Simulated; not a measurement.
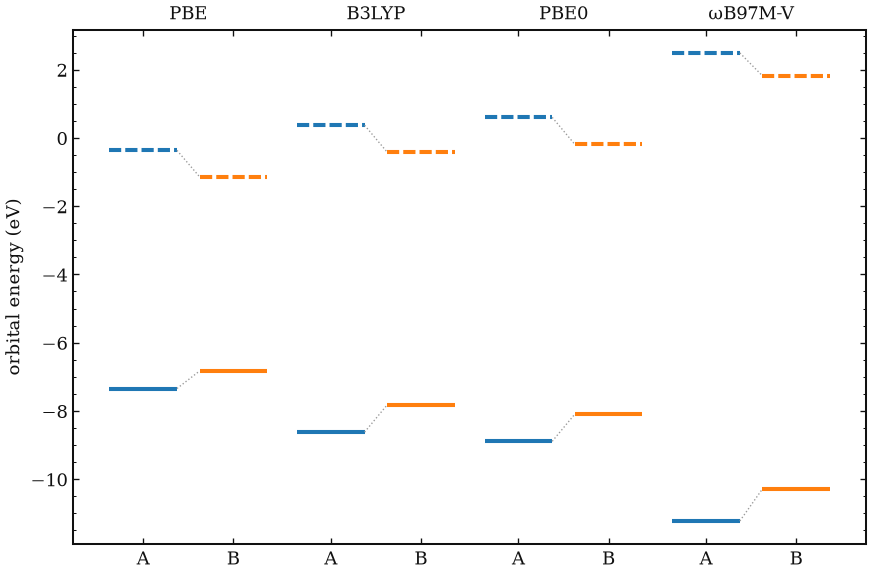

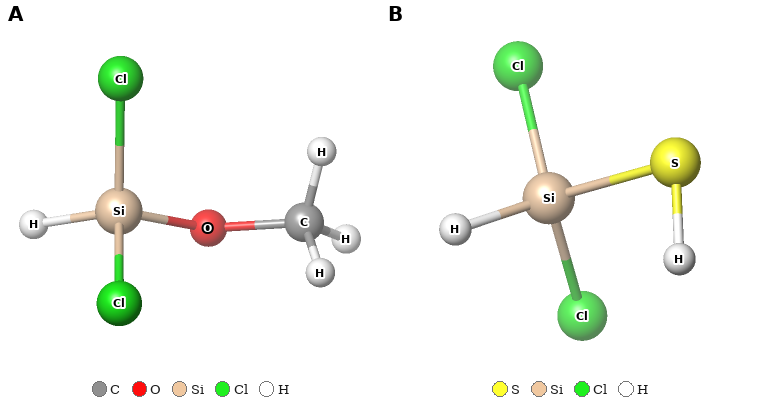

One change: A, CH₄Cl₂OSi (SMILES CO[SiH](Cl)Cl), becomes B, SiH₂SCl₂ (SMILES S[SiH](Cl)Cl). CH₃O (bound through O) on Si is replaced by SH. HOMO (solid) and LUMO (dashed) computed in def2-TZVPP at PBE0-D4/def2-TZVP geometries, both minima by their frequencies, gas phase. Empty levels above zero depend strongly on the basis.

Question: What does the change do to HOMO and LUMO?

Answer: PBE: the HOMO rises by 0.51 eV, the LUMO falls by 0.77 eV, and the separation goes from 6.98 to 5.70 eV. B3LYP: the HOMO rises by 0.79 eV, the LUMO falls by 0.79 eV, and the separation goes from 8.99 to 7.41 eV. PBE0: the HOMO rises by 0.79 eV, the LUMO falls by 0.79 eV, and the separation goes from 9.49 to 7.91 eV. ωB97M-V: the HOMO rises by 0.94 eV, the LUMO falls by 0.67 eV, and the separation goes from 13.71 to 12.11 eV.

Question: Do the functionals agree on the effect?

Answer: They agree on the direction for both levels; the HOMO shift lies between 0.51 and 0.94 eV and the LUMO shift between −0.79 and −0.67 eV, while the separations themselves differ by up to 6.7 eV between functionals.

Caveats: one conformer of each flexible molecule.
